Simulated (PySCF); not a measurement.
# Geometry relaxation of CH$_{6}$N$_{2}$Si$_{2}$

CH$_{6}$N$_{2}$Si$_{2}$, computed with PBE0-D3(BJ)/def2-SVP geometry optimisation, gas phase (PySCF 2.14.0).

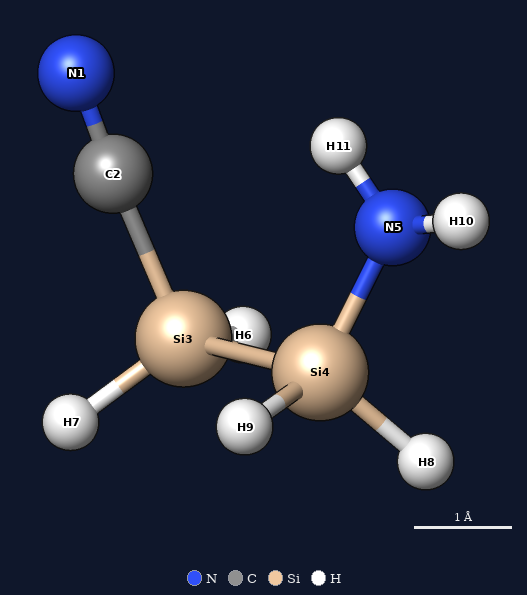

Fig. 1: The structure as given in the input (ball-and-stick view, seen at a tilt; atoms are numbered from 1 in the order of the input).

### The input
```
{"job": {"xc": "PBE0", "basis": "def2-SVP", "d3": "d3bj", "grid": 1, "shake": 0.01, "kind": "geom"}, "charge": 0, "multiplicity": 1}
N     -1.539340     2.635240     0.081640
C     -1.562380     1.511300     0.005910
Si    -1.441300    -0.348130    -0.098400
Si     0.812070    -0.916200     0.316170
N      1.712630     0.297110    -0.458990
H     -1.975170    -0.643440    -1.418460
H     -2.382410    -0.807930     0.911590
H      1.211480    -2.158750    -0.336060
H      1.034510    -1.080030     1.782990
H      2.715700     0.215060    -0.469920
H      1.452340     1.269940    -0.332130
```

The first line tells a small driver script what to run in PySCF; the rest is the geometry in Å.

Run on 1 CPU thread, shared host.

Launched with:
```bash
OMP_NUM_THREADS=1 python <driver script> task.json out
```

### What the program printed
```
step   0  E = -729.49368035  max force = 0.091698
step   1  E = -729.50005005  max force = 0.012349
step   2  E = -729.50044525  max force = 0.002056
step   3  E = -729.50051640  max force = 0.001192
step   4  E = -729.50052741  max force = 0.000752
step   5  E = -729.50053763  max force = 0.000484
step   6  E = -729.50054053  max force = 0.000450
optimisation converged
```

### Trajectory as extended XYZ (Å, eV, eV/Å), 7 frames, from step=0 to step=6
```
11
Properties=species:S:1:pos:R:3:forces:R:3 step=0 energy=-19850.53414
N    -1.5393    2.6352    0.0816    0.0521   4.7153   0.3018
C    -1.5624    1.5113    0.0059    0.1984  -4.6579  -0.2413
Si   -1.4413   -0.3481   -0.0984    0.4038   0.4739   0.2249
Si    0.8121   -0.9162    0.3162   -0.4058  -0.0169   0.2989
N     1.7126    0.2971   -0.4590    0.0936   0.9596  -0.3189
H    -1.9752   -0.6434   -1.4185   -0.1208  -0.3126  -0.6899
H    -2.3824   -0.8079    0.9116   -0.4262  -0.3678   0.5140
H     1.2115   -2.1587   -0.3361   -0.0323  -0.7438  -0.1845
H     1.0345   -1.0800    1.7830   -0.1550  -0.0453   0.2045
H     2.7157    0.2151   -0.4699    0.4204  -0.0481  -0.0998
H     1.4523    1.2699   -0.3321   -0.0281   0.0436  -0.0096
11
Properties=species:S:1:pos:R:3:forces:R:3 step=1 energy=-19850.70746
N    -1.5166    2.5587    0.1834    0.0366  -0.5599  -0.0293
C    -1.5754    1.3982    0.0966   -0.1736   0.6350  -0.0058
Si   -1.5425   -0.4580   -0.0410    0.1924  -0.0614  -0.0078
Si    0.7452   -0.9001    0.3291   -0.1800  -0.1590   0.0950
N     1.6015    0.3844   -0.4514   -0.0079  -0.1002   0.0307
H    -2.0202   -0.8243   -1.4079   -0.0008   0.0659   0.0431
H    -2.4776   -1.0001    0.9903    0.0463   0.0286  -0.0319
H     1.0945   -2.2235   -0.2784    0.0769   0.1048  -0.0230
H     0.9084   -1.0532    1.8171    0.0395   0.0338  -0.0359
H     2.6122    0.3274   -0.5252   -0.0077   0.0246  -0.0280
H     1.3064    1.3417   -0.2822   -0.0217  -0.0120  -0.0071
11
Properties=species:S:1:pos:R:3:forces:R:3 step=2 energy=-19850.71822
N    -1.5312    2.5632    0.1839    0.0317  -0.1032  -0.0024
C    -1.5881    1.4064    0.0953   -0.0913   0.1057  -0.0127
Si   -1.5315   -0.4528   -0.0420    0.0960   0.0183   0.0037
Si    0.7448   -0.9119    0.3401   -0.0704  -0.0830   0.0510
N     1.5908    0.3712   -0.4484    0.0130   0.0002   0.0069
H    -2.0096   -0.8044   -1.4093    0.0009   0.0200  -0.0063
H    -2.4691   -0.9957    0.9819   -0.0028  -0.0020   0.0060
H     1.1222   -2.2192   -0.2766    0.0228   0.0137  -0.0108
H     0.9211   -1.0570    1.8253    0.0089   0.0087  -0.0021
H     2.6010    0.3248   -0.5335   -0.0091   0.0183  -0.0219
H     1.2856    1.3265   -0.2863    0.0003   0.0033  -0.0113
11
Properties=species:S:1:pos:R:3:forces:R:3 step=3 energy=-19850.72015
N    -1.5372    2.5636    0.1866    0.0189   0.0515   0.0047
C    -1.5960    1.4084    0.0959   -0.0315  -0.0613  -0.0049
Si   -1.5236   -0.4508   -0.0421    0.0085   0.0173   0.0067
Si    0.7458   -0.9188    0.3498    0.0092  -0.0089   0.0032
N     1.5830    0.3669   -0.4461    0.0011   0.0100   0.0182
H    -1.9957   -0.7929   -1.4138    0.0061  -0.0015  -0.0080
H    -2.4672   -0.9970    0.9748   -0.0065  -0.0064  -0.0012
H     1.1368   -2.2196   -0.2714   -0.0040  -0.0062   0.0028
H     0.9271   -1.0597    1.8344    0.0005   0.0021  -0.0008
H     2.5920    0.3296   -0.5454   -0.0029   0.0032  -0.0143
H     1.2710    1.3213   -0.2923    0.0007   0.0003  -0.0063
11
Properties=species:S:1:pos:R:3:forces:R:3 step=4 energy=-19850.72045
N    -1.5376    2.5622    0.1896    0.0107   0.0328   0.0021
C    -1.5990    1.4070    0.0974   -0.0130  -0.0387   0.0005
Si   -1.5215   -0.4516   -0.0423   -0.0072   0.0046   0.0059
Si    0.7470   -0.9192    0.3542    0.0169   0.0125  -0.0114
N     1.5799    0.3679   -0.4449    0.0000   0.0032   0.0204
H    -1.9865   -0.7915   -1.4171    0.0060  -0.0032  -0.0042
H    -2.4692   -1.0013    0.9693   -0.0041  -0.0051  -0.0050
H     1.1401   -2.2195   -0.2668   -0.0059  -0.0059   0.0045
H     0.9295   -1.0584    1.8387    0.0008   0.0023   0.0003
H     2.5880    0.3337   -0.5528   -0.0031  -0.0018  -0.0101
H     1.2652    1.3219   -0.2951   -0.0010  -0.0008  -0.0031
11
Properties=species:S:1:pos:R:3:forces:R:3 step=5 energy=-19850.72073
N    -1.5379    2.5574    0.1965   -0.0022  -0.0109  -0.0025
C    -1.6044    1.4024    0.1010    0.0080   0.0121   0.0063
Si   -1.5191   -0.4551   -0.0429   -0.0137  -0.0128   0.0035
Si    0.7496   -0.9167    0.3617    0.0109   0.0249  -0.0199
N     1.5751    0.3717   -0.4425   -0.0002  -0.0032   0.0153
H    -1.9685   -0.7926   -1.4239    0.0029  -0.0014   0.0006
H    -2.4748   -1.0127    0.9572   -0.0001  -0.0023  -0.0069
H     1.1443   -2.2177   -0.2571   -0.0026  -0.0026   0.0044
H     0.9342   -1.0520    1.8461    0.0012   0.0036   0.0011
H     2.5813    0.3412   -0.5664   -0.0025  -0.0062  -0.0034
H     1.2563    1.3254   -0.2994   -0.0017  -0.0012   0.0014
11
Properties=species:S:1:pos:R:3:forces:R:3 step=6 energy=-19850.72081
N    -1.5400    2.5526    0.2014   -0.0069  -0.0204  -0.0033
C    -1.6085    1.3978    0.1037    0.0117   0.0231   0.0059
Si   -1.5185   -0.4592   -0.0439   -0.0079  -0.0140   0.0005
Si    0.7512   -0.9129    0.3657    0.0019   0.0147  -0.0136
N     1.5731    0.3756   -0.4410   -0.0006  -0.0014   0.0063
H    -1.9576   -0.7952   -1.4285    0.0002   0.0010   0.0014
H    -2.4785   -1.0228    0.9485    0.0014  -0.0014  -0.0042
H     1.1474   -2.2149   -0.2503    0.0016   0.0001   0.0032
H     0.9368   -1.0447    1.8501   -0.0001   0.0039   0.0014
H     2.5780    0.3456   -0.5739   -0.0013  -0.0053  -0.0005
H     1.2527    1.3292   -0.3015   -0.0002  -0.0003   0.0028
```

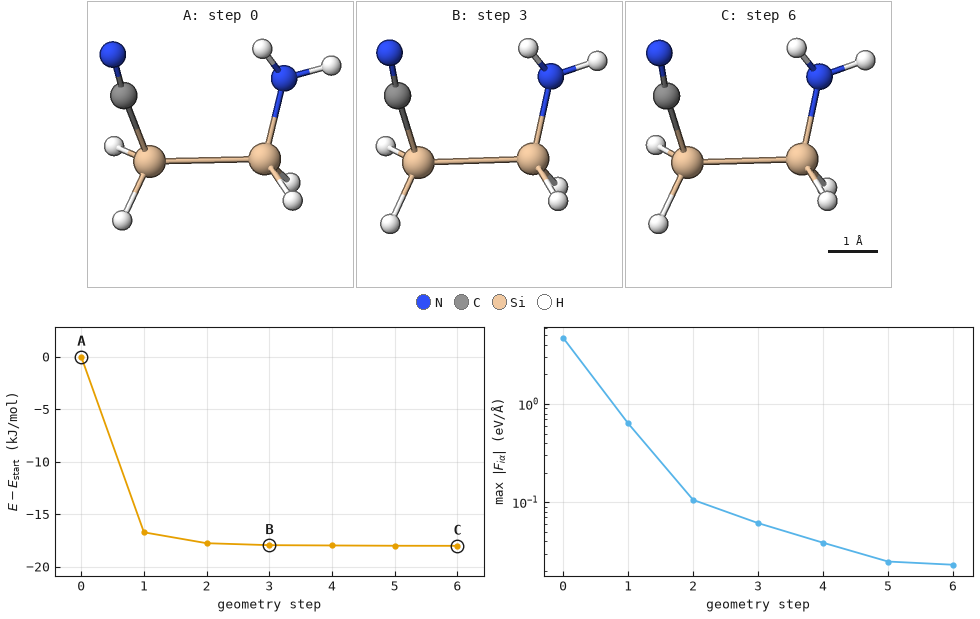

Fig. 2: Frames of the relaxation (ball-and-stick view, seen at a tilt) above the curves, on which the letters mark them (steps are counted from 0).

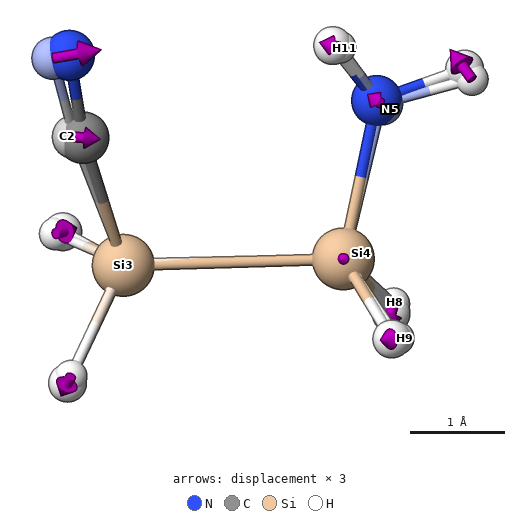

Fig. 3: Start (faint) and end (solid) with the displacements as pink arrows, magnified 3 times (ball-and-stick view, seen at a tilt). The two geometries are laid on each other by the best rigid fit. After 6 geometry steps the energy has fallen by 18.0 kJ/mol. The largest force component goes from 4.7 to 0.023 eV/Å. The largest move after the best rigid fit is that of N1, 0.18 Å. Largest moves by element: N 0.18 Å, H 0.15 Å, C 0.10 Å, Si 0.03 Å. Among the contacts that change: Si3–H6 1.454 → 1.491 Å, Si3–H7 1.455 → 1.491 Å, N1–C2 1.127 → 1.161 Å, Si4–N5 1.698 → 1.728 Å. Among the angles that change: N5–Si4–H8 105.0° → 109.3°, C2–Si3–Si4 107.0° → 103.0°, Si4–Si3–H6 117.5° → 113.7°. (Atoms are counted from 1 in the order of the input.)

### Summary

| quantity | value |
| --- | --- |
| outcome | converged |
| total energy | −729.500541 hartree |
| dipole moment | 3.08 D |
| point group | C1 |
| wall time | 31 s |
| peak memory | 0.43 GiB |

Hardware used: one thread of Arm Neoverse V1. The machine was shared with other jobs.
